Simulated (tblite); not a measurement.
# Molecular dynamics of SiPH6S (charge +1)

SiPH6S, charge +1, SMILES [PH3+][SiH2]S, computed with GFN2-xTB Langevin dynamics, gas phase (tblite 0.8.0).

It belongs to a series of runs on one base structure; here: H on Si replaced by SH.

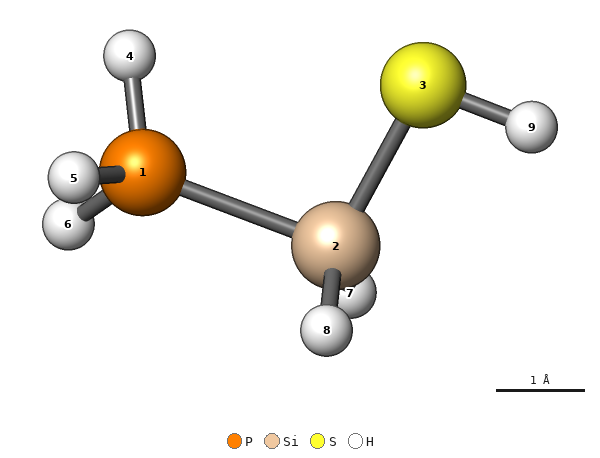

**Figure 1.** The input geometry (ball-and-stick view, seen at a tilt; atoms are numbered from 1 in the order of the input). Bond lengths as drawn: H–P 1.38 Å, H–S 1.33 Å, H–Si 1.46 Å, P–Si 2.35 Å and S–Si 2.12 Å.

## Results in brief

| quantity | value |
| --- | --- |
| outcome | finished |
| mean temperature over the second half | 185 K |
| trajectory | 41 frames kept, 1000 fs |
| hardware | 1 CPU thread, shared host |
| wall time | 25 s |
| peak memory | 0.18 GiB |

## The input
```
{"job": {"kind": "md", "xc": "GFN2-xTB", "basis": "xTB", "temperature": 200, "steps": 2000, "every": 50}, "charge": 1, "multiplicity": 1}
P     -1.388565    -0.220364    -0.055628
Si     0.957715    -0.328618    -0.176447
S      1.392141     1.582822     0.636879
H     -1.956794     1.032955    -0.082311
H     -2.013216    -0.752087     1.049795
H     -2.093457    -0.838379    -1.063152
H      1.157597    -0.492250    -1.611560
H      1.242386    -1.481595     0.669208
H      2.715755     1.503509     0.608036
```

The first line tells a small driver script what to run in tblite; the rest is the geometry in Å.

Command:
```bash
OMP_NUM_THREADS=1 python <driver script> task.json out
```

## Log
```
t/fs     T/K      E/eV
    0.0   186.1   -275.79820
   25.0   179.3   -275.66653
   50.0   114.0   -275.63258
   75.0   119.7   -275.63380
  100.0   163.6   -275.65267
  125.0   187.0   -275.68386
  150.0   186.6   -275.61101
  175.0   228.1   -275.60891
  200.0   239.5   -275.60163
  225.0   203.1   -275.54443
  250.0   235.5   -275.67886
  275.0   148.2   -275.56350
  300.0   137.7   -275.56050
  325.0   203.3   -275.64219
  350.0   254.8   -275.68670
  375.0   179.9   -275.62508
  400.0   158.0   -275.61140
  425.0   205.4   -275.67916
  450.0   191.8   -275.62759
  475.0   133.5   -275.58723
  500.0   193.3   -275.61204
  525.0   175.3   -275.60361
  550.0   199.3   -275.63378
  575.0   264.6   -275.69416
  600.0   160.0   -275.62796
  625.0   235.2   -275.72133
  650.0   179.1   -275.67784
  675.0   190.9   -275.67822
  700.0   225.7   -275.69050
  725.0   220.7   -275.73725
  750.0   197.5   -275.71095
  775.0   249.9   -275.71004
  800.0   230.0   -275.70872
  825.0   146.2   -275.70367
  850.0   148.6   -275.70093
  875.0   223.8   -275.69427
  900.0   190.6   -275.64884
  925.0   100.5   -275.57916
  950.0   157.2   -275.67391
  975.0    94.9   -275.68149
 1000.0   111.8   -275.69752
```

## Trajectory as extended XYZ (Å, eV, eV/Å), 11 of the 41 frames kept, from step=0 to step=40
```
9
Properties=species:S:1:pos:R:3:forces:R:3 step=0 time_fs=0.0 energy=-275.79820 temperature=186.1
P    -1.3886   -0.2204   -0.0556   -0.0034  -0.0003  -0.0003
Si    0.9577   -0.3286   -0.1764    0.0035   0.0019   0.0012
S     1.3921    1.5828    0.6369    0.0037  -0.0073  -0.0004
H    -1.9568    1.0330   -0.0823   -0.0007  -0.0002  -0.0009
H    -2.0132   -0.7521    1.0498    0.0030   0.0022   0.0019
H    -2.0935   -0.8384   -1.0632   -0.0045  -0.0015   0.0022
H     1.1576   -0.4922   -1.6116    0.0078  -0.0009   0.0001
H     1.2424   -1.4816    0.6692   -0.0042   0.0038  -0.0052
H     2.7158    1.5035    0.6080   -0.0053   0.0022   0.0013
9
Properties=species:S:1:pos:R:3:forces:R:3 step=4 time_fs=100.0 energy=-275.65267 temperature=163.6
P    -1.5555   -0.3519    0.1415    0.7312   1.4824   1.0368
Si    0.8405   -0.4093    0.0269   -0.0688  -0.1741   0.7787
S     1.4477    1.5596    0.5171   -0.6405  -0.0163   0.7390
H    -2.0347    0.9210   -0.2225    0.1191  -0.5942   0.0479
H    -2.1346   -0.4237    1.4186    0.1392  -0.1438  -0.5387
H    -2.2949   -1.1608   -0.6120   -0.7775  -0.7017  -0.5634
H     1.0878   -0.6741   -1.3554   -0.0185  -0.2142  -0.5139
H     1.1649   -1.3989    1.0684   -0.1523   0.1568  -0.2660
H     2.2588    1.6647   -0.4770    0.6681   0.2050  -0.7205
9
Properties=species:S:1:pos:R:3:forces:R:3 step=8 time_fs=200.0 energy=-275.60163 temperature=239.5
P    -1.5346   -0.2822    0.1527   -0.3265   0.2991   1.1733
Si    0.8466   -0.5154   -0.0180    0.4025   0.0524   0.9796
S     1.8092    1.3178    0.5971   -0.3305  -0.3252  -0.1292
H    -2.4116    0.3227   -0.7123   -0.0438  -0.1573  -0.3790
H    -1.9414    0.5404    1.2610    0.3724  -0.8168  -0.5744
H    -2.1700   -1.5194    0.4324    0.1826   0.7318  -0.1102
H     0.9489   -0.7438   -1.4336    0.0369  -0.1664  -0.3208
H     1.0273   -1.5725    1.0428   -0.1804   0.4577  -0.6423
H     2.8655    1.2796   -0.2123   -0.1131  -0.0753   0.0031
9
Properties=species:S:1:pos:R:3:forces:R:3 step=12 time_fs=300.0 energy=-275.56050 temperature=137.7
P    -1.4715   -0.2309    0.2221   -0.2063  -1.2004   1.9688
Si    0.8661   -0.6806   -0.1043   -0.0675   0.4980  -0.6593
S     1.8146    1.0472    0.6640    0.5762   0.3234  -0.3334
H    -2.3442   -0.2620   -0.7955   -0.5584   0.1717  -0.7167
H    -1.8819    0.8444    0.9685    0.0749   0.4026  -0.2504
H    -2.1873   -1.1510    1.1044    0.8052   0.5481  -0.9129
H     0.8335   -0.6238   -1.5847    0.0357  -0.2654   0.4445
H     1.1034   -1.7957    0.7750   -0.1171  -0.4074   0.0131
H     2.8401    1.1310   -0.2306   -0.5426  -0.0706   0.4463
9
Properties=species:S:1:pos:R:3:forces:R:3 step=16 time_fs=400.0 energy=-275.61140 temperature=158.0
P    -1.3821   -0.2866    0.3624   -0.1467   0.9494  -0.9242
Si    0.7838   -0.8862   -0.4403   -0.1959   0.4974  -0.9925
S     1.7054    0.8181    0.3933   -0.3658   0.4495   0.1310
H    -2.4331    0.0096   -0.5270    0.4749  -0.0403   0.3622
H    -1.3378    0.8737    1.1326   -0.0696  -0.2236  -0.2567
H    -2.0594   -1.0749    1.2103   -0.3528  -0.6216   0.5631
H     0.8787   -0.8461   -1.9327   -0.2793  -0.1043   0.6714
H     0.8025   -2.1455    0.2225    0.2245  -0.6603   0.3234
H     2.8452    0.2888    0.7040    0.7108  -0.2462   0.1224
9
Properties=species:S:1:pos:R:3:forces:R:3 step=20 time_fs=500.0 energy=-275.61204 temperature=193.3
P    -1.5665   -0.3029    0.2785    0.7371  -0.3827   0.4700
Si    0.6085   -0.9486   -0.4739   -0.3493   0.5394  -0.6511
S     1.5985    0.7978    0.2144   -0.3749   0.1108   0.2067
H    -2.6100   -0.2170   -0.6006   -0.1933   0.2136  -0.0641
H    -1.5086    0.8899    0.9637   -0.1785   0.1696  -0.2651
H    -2.1186   -1.0392    1.2924   -0.1358  -0.2291   0.0152
H     0.2685   -0.9007   -1.9109    0.1038  -0.1253   0.2535
H     1.2363   -2.1431    0.0262   -0.2024  -0.3697   0.2240
H     2.6664    0.5200   -0.4752    0.5932   0.0734  -0.1892
9
Properties=species:S:1:pos:R:3:forces:R:3 step=24 time_fs=600.0 energy=-275.62796 temperature=160.0
P    -1.8755   -0.3830    0.3550    0.5013  -0.6530   0.6183
Si    0.3523   -0.8417   -0.3356    0.4574   0.8182   1.0656
S     1.2457    1.0660    0.2504    0.0220  -0.8046  -0.3608
H    -2.6346    0.4219   -0.3809   -0.5163   1.0259  -0.5972
H    -2.0016    0.1420    1.6343    0.0709   0.0882  -0.2844
H    -2.8264   -1.3616    0.4692    0.0792  -0.4161   0.0270
H     0.5063   -1.1707   -1.7193   -0.2309  -0.1083  -0.4988
H     0.5953   -1.8661    0.6765    0.0153  -0.1111  -0.0765
H     2.5119    0.7087   -0.0397   -0.3989   0.1607   0.1068
9
Properties=species:S:1:pos:R:3:forces:R:3 step=28 time_fs=700.0 energy=-275.69050 temperature=225.7
P    -2.0304   -0.1817    0.3896   -0.2098  -0.3270  -0.5770
Si    0.2093   -0.7061   -0.0752    0.4572  -0.2421   0.7276
S     1.0511    1.2085    0.3167   -0.6301   0.2153  -0.1408
H    -2.5724    1.0026   -0.0971    0.0562  -0.2804   0.0907
H    -2.4499   -0.1695    1.6724   -0.0290   0.2239   0.6837
H    -2.9378   -1.1449   -0.0313    0.1415   0.2561  -0.1937
H     0.1651   -1.0379   -1.4678   -0.1023  -0.1373  -0.5444
H     0.5872   -1.8393    0.8175   -0.2807   0.5462  -0.2400
H     2.2021    0.8747    0.8134    0.5969  -0.2545   0.1937
9
Properties=species:S:1:pos:R:3:forces:R:3 step=32 time_fs=800.0 energy=-275.70872 temperature=230.0
P    -2.3108    0.1009    0.3706   -0.0722  -0.1282  -0.4682
Si   -0.0451   -0.5059   -0.0230   -0.4799  -1.2868   0.0795
S     0.7070    1.3850    0.2968    0.2189   1.2837   0.3400
H    -2.9433    1.1028   -0.3565    0.1806  -0.2210   0.0197
H    -2.6852    0.5178    1.6160   -0.1027  -0.0992   0.2812
H    -3.1609   -0.9697    0.1175    0.0723   0.2901   0.1883
H    -0.1582   -0.9544   -1.3999    0.0306  -0.0262  -0.1101
H     0.1525   -1.5993    0.9621   -0.0479   0.3904  -0.2435
H     1.9625    1.3242   -0.0946    0.2003  -0.2028  -0.0871
9
Properties=species:S:1:pos:R:3:forces:R:3 step=36 time_fs=900.0 energy=-275.64884 temperature=190.6
P    -2.4431    0.2577    0.5434   -0.5261   1.0104   0.3648
Si   -0.2956   -0.5201    0.0143    0.0689   0.2758   0.5446
S     0.6236    1.4099    0.0199    0.6518  -0.3838   0.1562
H    -2.6613    1.6144    0.3679    0.3551  -0.0563  -0.2842
H    -2.9659    0.3302    1.8243    0.0688  -0.4935  -0.0674
H    -3.5288   -0.1327   -0.1862   -0.2329  -0.3182  -0.0285
H    -0.6172   -1.1412   -1.2476    0.0974  -0.1742  -0.3080
H    -0.1578   -1.3563    1.2119    0.2107   0.0441  -0.1976
H     1.9244    1.0755    0.2657   -0.6936   0.0956  -0.1799
9
Properties=species:S:1:pos:R:3:forces:R:3 step=40 time_fs=1000.0 energy=-275.69752 temperature=111.8
P    -2.5356    0.3298    0.6476   -0.1118  -0.2359  -0.6774
Si   -0.3650   -0.3819    0.0079    0.2292   0.8338   0.4859
S     0.6803    1.5163   -0.1981   -0.7351  -0.6934   0.2734
H    -2.7868    1.6488    0.7988   -0.0056   0.6382  -0.0609
H    -3.0672   -0.0669    1.8191   -0.1809  -0.3675   0.6668
H    -3.6027   -0.0066   -0.1841    0.3111   0.0732   0.1380
H    -0.7923   -0.9881   -1.2169    0.0134  -0.2860  -0.5395
H    -0.0752   -1.2605    1.1437    0.0922   0.1031  -0.1004
H     1.7211    0.9833   -0.7877    0.3874  -0.0655  -0.1859
```

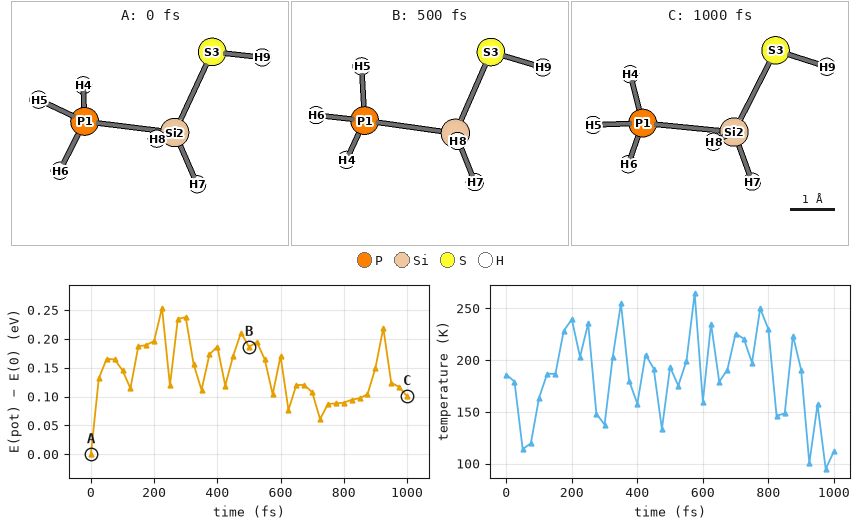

**Figure 2.** Frames of the molecular dynamics (ball-and-stick, seen at a tilt) above the curves, on which the letters mark them. The trajectory kept here has 41 frames over 1000 fs. The temperature starts at 186 K, ranges from 95 to 265 K and averages 185 K over the second half. The potential energy ends 0.101 eV above its first value. After an unweighted best fit of the last frame on the first, the root-mean-square displacement is 0.30 Å.

Hardware used: one thread of Intel Xeon at 2.5 GHz. The machine was shared with other jobs.
